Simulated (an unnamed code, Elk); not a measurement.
# Bonding as seen by X-rays: SrV

Structure refinements treat a crystal as free atoms side by side. For a made-up structure of SrV (cell and positions from a PBEsol relaxation) the runs below show what the calculated density changes in F(hkl).

Program: Elk 11.2.3 (patched build). Level of theory: DFT, PBE, all-electron APW+lo, Dirac cores, scalar-relativistic bands, static density, ferromagnetic start. Results are calculated unless marked as measured.

The structure was built from a prototype and need not be the compound's stable phase.

### Step 1. The starting structure

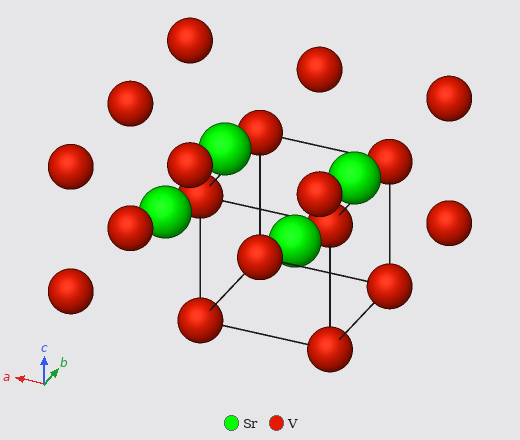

The cell as given, from a free direction (strontium green, vanadium red). 2×2×1 cells are drawn. Some periodic images of atoms are drawn too.

### Step 2. Ground state and structure factors

An all-electron density is needed, since X-rays see the cores too. Task 0 finds the density and task 195 Fourier-transforms it; tshift is off so that phases refer to the origin typed.

elk.in

```
tasks
  0
  195
  196

xctype
  20

spinpol
  .true.

rgkmax
  7.0

gmaxvr
  14.0

lmaxo
  7

lmaxapw
  8

swidth
  0.002

tshift
  .false.

ramdisk
  .false.

hmaxvr
  5.5

maxscl
  120

epspot
  1e-06

reducebf
  0.8

sppath
  './'

avec
  7.41339558691 0.00000000000 0.00000000000
  0.00000000000 7.41339558691 0.00000000000
  0.00000000000 0.00000000000 7.41339558691

atoms
  2
  'Sr.in'
  1
  0.5000000000 0.5000000000 0.5000000000   0.000000 0.000000 0.000000
  'V.in'
  1
  0.0000000000 0.0000000000 0.0000000000   0.000000 0.000000 -0.170000

ngridk
  5 5 5
```

Started as:

```sh
OMP_NUM_THREADS=4 elk
```

Numbers of over 12 decimals in the logs are rounded to 6 here.

Output:

```text
┌─────────────────────────┐
│ Elk code version 11.2.3 │
└─────────────────────────┘

All units are atomic (Hartree, Bohr, etc.)

┌─────────────────────────────────────────────────┐
│ Ground-state run starting from atomic densities │
└─────────────────────────────────────────────────┘

Lattice vectors :
   7.413395587       0.000000000       0.000000000
   0.000000000       7.413395587       0.000000000
   0.000000000       0.000000000       7.413395587

Reciprocal lattice vectors :
  0.8475448576       0.000000000       0.000000000
   0.000000000      0.8475448576       0.000000000
   0.000000000       0.000000000      0.8475448576

Unit cell volume      :    407.4286130
Brillouin zone volume :   0.6088188348

Muffin-tin inner radius fraction :   0.1000000000E-01

Nuclei treated as point charges

Species : 1 (Sr)
 parameters loaded from : Sr.in
 name : strontium
 nuclear charge    :   -38.00000000
 electronic charge :    38.00000000
 atomic mass :    159721.4892
 muffin-tin radius :    2.600000000
 number of radial points in muffin-tin :   1193
 inner part over the whole radius :   0.9909106339E-02
 number on inner part of muffin-tin    :    847
 approximate nuclear radius :   0.8067967193E-04
 number of mesh points to nuclear radius :    415
 atomic positions (lattice), magnetic fields (Cartesian) :
  1 :   0.50000000  0.50000000  0.50000000    0.00000000  0.00000000  0.00000000

Species : 2 (V)
 parameters loaded from : V.in
 name : vanadium
 nuclear charge    :   -23.00000000
 electronic charge :    23.00000000
 atomic mass :    92860.67382
 muffin-tin radius :    2.400000000
 number of radial points in muffin-tin :    993
 inner part over the whole radius :   0.9920165687E-02
 number on inner part of muffin-tin    :    699
 approximate nuclear radius :   0.6897515165E-04
 number of mesh points to nuclear radius :    327
 atomic positions (lattice), magnetic fields (Cartesian) :
  1 :   0.00000000  0.00000000  0.00000000    0.00000000  0.00000000 -0.17000000

Total number of atoms per unit cell :    2
Total muffin-tin volume :    131.5280124
 ratio of muffin-tin to unit cell volume :   0.3228246820

Spin treatment :
 spin-polarised
 global magnetic field (Cartesian) :    0.000000000       0.000000000       0.000000000
 collinear magnetisation in z-direction

Number of Bravais lattice symmetries :   48
Number of crystal symmetries         :   48
Crystal has inversion symmetry
Real symmetric eigensolver will be used

k-point grid :      5     5     5
k-point offset :    0.000000000       0.000000000       0.000000000
k-point set is reduced with full crystal symmetry group
Total number of k-points :       10

Muffin-tin radius times maximum |G+k| :    7.000000000
 using average radius
Maximum |G+k| for APW functions       :    2.800000000
Maximum (1/2)|G+k|²                   :    3.920000000
Maximum |G| for potential and density :    14.00000000
Constant for pseudocharge density :    9
 order of it for each species :   16  16
 order of it for pair densities of each species (exact exchange by exxq0 0: 17) :   11   9
Radial integration step length :    1

G-vector grid sizes :     35    35    35
Number of G-vectors :    18853

Maximum angular momentum used for
 APW functions            :    8
 outer part of muffin-tin :    7
 inner part of muffin-tin :    2

Total nuclear charge    :   -61.00000000
Total core charge       :    38.00000000
Total valence charge    :    23.00000000
Total excess charge     :    0.000000000
Total electronic charge :    61.00000000

Effective Wigner radius, rₛ :    1.168273055

Number of empty states         :     24
Total number of valence states :     72
Total number of core states    :     38

Third-order local-orbitals added for an l without core states : T
Total number of local-orbitals :     26

Exchange-correlation functional :     20     0     0
 Perdew-Burke-Ernzerhof, Phys. Rev. Lett. 77, 3865 (1996)
 gradient requirement :    1
 generalised gradient approximation (GGA)

Smearing type :    3
[...]
Moments :
 interstitial                :   0.6408261722
 muffin-tins
  species : 1 (Sr)
   atom 1                    :   0.6669370242E-01
  species : 2 (V)
   atom 1                    :    2.921233896
 total in muffin-tins        :    2.987927599
 total moment                :    3.628753771

RMS change in Kohn-Sham potential (target) :    3.653640483     (  0.1000000000E-05)
Absolute change in total energy (target)   :    1.131703787     (  0.1000000000E-03)

[... loops 3 to 25 left out ...]

┌──────────────────┐
│ Loop number : 26 │
└──────────────────┘

Energies :
 Fermi                       :     0.174898
 sum of occupied eigenvalues :     -2429.5361057492
 electron kinetic            :      4234.5000819214
 core electron kinetic       :      4104.3100108584
 Coulomb                     :     -8212.8723604065
 Coulomb potential           :     -6468.0042752102
 nuclear-nuclear             :     -472.10296014813
 electron-nuclear            :     -9023.0191771647
 Hartree                     :      1282.2497769063
 Madelung                    :     -4978.8702228015
 xc potential                :     -195.82665288322
 xc effective B-field        :    -0.205254
 external B-field            :      0.000000
 exchange                    :     -147.84280552556
 correlation                 :     -2.872455
 electron entropic           :    -0.10111474226296E-02
 total energy                :     -4129.0885501510
 (external B-field energy excluded from total)

Density of states at Fermi energy :    79.19239705
 (states/Hartree/unit cell)

Estimated indirect band gap :   0.1669835639E-02
 from k-point 5 to k-point 6
Estimated direct band gap   :   0.2112854208E-02
 at k-point 6

Charges :
 core                        :    38.00000000
 valence                     :    23.00000000
 interstitial                :    3.622182029
 muffin-tins (core leakage)
  species : 1 (Sr)
   atom 1                    :    36.02652120     (  0.2848957167E-04)
  species : 2 (V)
   atom 1                    :    21.35129677     ( -0.2221821802E-06)
 total in muffin-tins        :    57.37781797
 total calculated charge     :    60.99998565
 total charge                :    61.00000000
 error                       :   0.1434534167E-04

Moments :
 interstitial                :    1.519350263
 muffin-tins
  species : 1 (Sr)
   atom 1                    :   0.2117150267
  species : 2 (V)
   atom 1                    :    3.031105442
 total in muffin-tins        :    3.242820469
 total moment                :    4.762170732

RMS change in Kohn-Sham potential (target) :   0.2841726221E-06 (  0.1000000000E-05)
Absolute change in total energy (target)   :   0.3505655059E-04 (  0.1000000000E-03)

Convergence targets achieved

┌──────────────────┐
│ Loop number : 27 │
└──────────────────┘

Energies :
 Fermi                       :     0.174899
 sum of occupied eigenvalues :     -2429.5361128875
 electron kinetic            :      4234.5000784306
 core electron kinetic       :      4104.3100093150
 Coulomb                     :     -8212.8723591012
 Coulomb potential           :     -6468.0042847931
 nuclear-nuclear             :     -472.10296014813
 electron-nuclear            :     -9023.0191643902
 Hartree                     :      1282.2497654371
 Madelung                    :     -4978.8702167047
 xc potential                :     -195.82664884155
 xc effective B-field        :    -0.205254
 external B-field            :      0.000000
 exchange                    :     -147.84280481100
 correlation                 :     -2.872455
 electron entropic           :    -0.10111403563513E-02
 total energy                :     -4129.0885515562
 (external B-field energy excluded from total)

Density of states at Fermi energy :    79.19181772
 (states/Hartree/unit cell)

Estimated indirect band gap :   0.1669743652E-02
 from k-point 5 to k-point 6
Estimated direct band gap   :   0.2112990477E-02
 at k-point 6

Charges :
 core                        :    38.00000000
 valence                     :    23.00000000
 interstitial                :    3.622183516
 muffin-tins (core leakage)
  species : 1 (Sr)
   atom 1                    :    36.02652149     (  0.2848957207E-04)
  species : 2 (V)
   atom 1                    :    21.35129499     ( -0.2221815816E-06)
 total in muffin-tins        :    57.37781648
 total calculated charge     :    60.99998565
 total charge                :    61.00000000
 error                       :   0.1434521570E-04

Moments :
 interstitial                :    1.519357408
 muffin-tins
  species : 1 (Sr)
   atom 1                    :   0.2117165366
  species : 2 (V)
   atom 1                    :    3.031102449
 total in muffin-tins        :    3.242818985
 total moment                :    4.762176394

┌──────────────────────────────┐
│ Self-consistent loop stopped │
└──────────────────────────────┘

Wrote STATE.OUT
```

Elapsed: 33 s, on 4 threads of Arm Neoverse V1, shared host; peak memory 0.2 GiB; 85 s of CPU time.

SFACRHO.OUT:

```text

h k l indices transformed by vhmat matrix:
   1.000000000       0.000000000       0.000000000    
   0.000000000       1.000000000       0.000000000    
   0.000000000       0.000000000       1.000000000    

      h      k      l  multipl.   |H|            Re(F)            Im(F)           |F|

      0      0      0      1   0.0000000       61.000000     -0.53155183E-17   61.000000    
     -1      0      0      6  0.84754486      -13.635797     -0.39302724E-14   13.635797    
      1     -1      0     12   1.1986094       48.499276     -0.11822739E-14   48.499276    
     -1     -1     -1      8   1.4679908      -12.832605     -0.10652068E-13   12.832605    
      0      0     -2      6   1.6950897       42.929136      0.68224978E-14   42.929136    
     -1     -2      0     24   1.8951679      -12.011948     -0.97625997E-14   12.011948    
      1     -2      1     24   2.0760524       39.120812     -0.97127263E-15   39.120812    
      0      2     -2     12   2.3972189       36.197029      0.18421938E-14   36.197029    
      0     -3      0      6   2.5426346      -11.164287     -0.83834203E-14   11.164287    
     -1      2     -2     24   2.5426346      -11.060973     -0.28282398E-14   11.060973    
      3      1      0     24   2.6801722       33.833965     -0.10923909E-13   33.833965    
      1     -3      1     24   2.8109883      -10.805420     -0.26584467E-14   10.805420    
     -2      2      2      8   2.9359815       32.090445     -0.52360581E-14   32.090445    
     -3      2      0     24   3.0558664      -10.511192      0.67517924E-14   10.511192    
     -3      1      2     48   3.1712225       30.506038     -0.15917617E-14   30.506038    
      0     -4      0      6   3.3901794       29.070540      0.96957091E-14   29.070540    
      2     -2     -3     24   3.4945170      -9.9469007     -0.70777504E-14   9.9469007    
      4     -1      0     24   3.4945170      -10.057429      0.71171336E-14   10.057429
```

Elk indexes on the primitive cell of elk.in and gives |H| = 4π sin θ/λ in inverse bohr. Below, one row stands for each form hkl of the conventional cell (m members, Friedel mates merged), F is for one primitive cell and the density is static (no thermal factor). Free-atom factors are Waasmaier and Kirfel's, and R is Σm||F|−|F'||/Σm|F|.

```csv
hkl,m,sin θ/λ (Å⁻¹),"abs F, DFT",neutral atoms,diff.
100,6,0.128,13.636,13.707,-0.072
110,12,0.180,48.499,48.495,+0.004
111,8,0.221,12.833,12.757,+0.076
200,6,0.255,42.929,42.989,-0.059
210,24,0.285,12.012,12.012,+0.000
211,24,0.312,39.121,39.104,+0.017
220,12,0.360,36.197,36.180,+0.017
300,6,0.382,11.164,11.110,+0.055
221,24,0.382,11.061,11.110,-0.049
310,24,0.403,33.834,33.890,-0.056
311,24,0.423,10.805,10.814,-0.009
222,8,0.442,32.090,32.037,+0.053
320,24,0.460,10.511,10.554,-0.043
321,48,0.477,30.506,30.497,+0.009
```

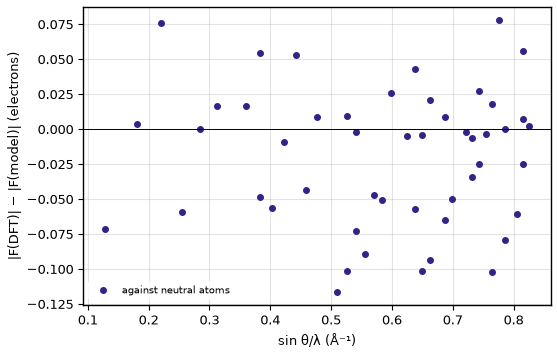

Difference between the calculated structure factors and the independent-atom ones.

### Step 3. The magnetisation density

The same run holds the spin density, and task 196 transforms it. The order is that of the start, and no other was tried.

SFACMAG_1.OUT:

```text

h k l indices transformed by vhmat matrix:
   1.000000000       0.000000000       0.000000000    
   0.000000000       1.000000000       0.000000000    
   0.000000000       0.000000000       1.000000000    

      h      k      l  multipl.   |H|            Re(F)            Im(F)           |F|

      0      0      0      1   0.0000000       4.7621765     -0.19911652E-17   4.7621765    
     -1      0      0      6  0.84754486       2.4561545      0.17197242E-16   2.4561545    
      1     -1      0     12   1.1986094       1.7944432     -0.47931628E-17   1.7944432    
     -1     -1     -1      8   1.4679908       1.3539572     -0.12136802E-16   1.3539572    
      0      0     -2      6   1.6950897       1.1020006      0.15824176E-16   1.1020006    
     -1     -2      0     24   1.8951679      0.91103588     -0.20687622E-17  0.91103588    
      1     -2      1     24   2.0760524      0.82417520     -0.24229709E-17  0.82417520    
      0      2     -2     12   2.3972189      0.60001901     -0.85217433E-17  0.60001901    
      0     -3      0      6   2.5426346      0.40192349      0.22959412E-16  0.40192349    
     -1      2     -2     24   2.5426346      0.52561329      0.40832648E-17  0.52561329    
      3      1      0     24   2.6801722      0.37220008     -0.26749034E-17  0.37220008    
      1     -3      1     24   2.8109883      0.34274858     -0.55614497E-17  0.34274858    
     -2      2      2      8   2.9359815      0.37580253      0.23405643E-18  0.37580253    
     -3      2      0     24   3.0558664      0.27595627      0.64347623E-18  0.27595627    
     -3      1      2     48   3.1712225      0.25258346     -0.52248859E-18  0.25258346    
      0     -4      0      6   3.3901794      0.66502075E-01  0.75774544E-17  0.66502075E-01
```

The total moment is 4.76 μB a cell; sphere moments: Sr1 +0.21, V2 +3.03 μB. Polarised neutrons measure spin and orbital magnetisation together; without spin-orbit coupling the run gives the spin part:

```
hkl  sin θ/λ (Å⁻¹)  abs F_M (μB)
100          0.128         2.456
110          0.180         1.794
111          0.221         1.354
200          0.255         1.102
210          0.285         0.911
211          0.312         0.824
220          0.360         0.600
300          0.382         0.402
221          0.382         0.526
310          0.403         0.372
311          0.423         0.343
222          0.442         0.376
320          0.460         0.276
321          0.477         0.253
```

### Step 4. The highest occupied states alone

An energy window below the Fermi level keeps the highest occupied states, to see at which angles they scatter; shallow core shells can lie inside it and anion s states outside. No new self-consistency is needed.

elk.in: that of step 2 with these lines changed.

```diff
@@ -1,5 +1,3 @@
 tasks
-  0
   195
-  196
 
@@ -44,2 +42,5 @@
 
+wsfac
+  -0.376340 0.474900
+
 sppath
```

Started as:

```sh
OMP_NUM_THREADS=4 elk
```

Output:

```text
┌─────────────────────────────────┐
│ Elk code version 11.2.3 started │
└─────────────────────────────────┘

Info(readinput): the functional depends on the density's gradient
 muffin-tin radial points multiplied by    2.00000
 (not where nrmtscf is given)

┌────────────────────┐
│ Current task : 195 │
└────────────────────┘

Info(sfacrho): density structure factors written to SFACRHO.OUT

 Energy window :  -0.3763400000      0.4749000000

┌──────────────────┐
│ Elk code stopped │
└──────────────────┘
```

It took 5.5 s on 4 threads; peak memory 0.16 GiB; 6.5 s of CPU time.

States within 15 eV below the Fermi level hold 7.00 electrons; any levels below the window count with the cores. Their amplitudes can exceed the total, where window and core parts have opposite phase:

```csv
hkl,sin θ/λ (Å⁻¹),"abs F, window","abs F, all"
100,0.128,2.622,13.636
110,0.180,1.802,48.499
111,0.221,1.276,12.833
200,0.255,1.156,42.929
210,0.285,0.880,12.012
211,0.312,0.892,39.121
220,0.360,0.659,36.197
300,0.382,0.427,11.164
221,0.382,0.533,11.061
310,0.403,0.423,33.834
```

[end of part 1 of 2]

[Logs are printed without paths, hosts, clocks, repeated set-up lines and the standing remarks that a program may print on its own settings, such as how far it seeks lower states.]

[Hosts, paths, dates, database ids (printed as entryN), source tags and the programs' standing remarks are cut or masked in the printed files.]
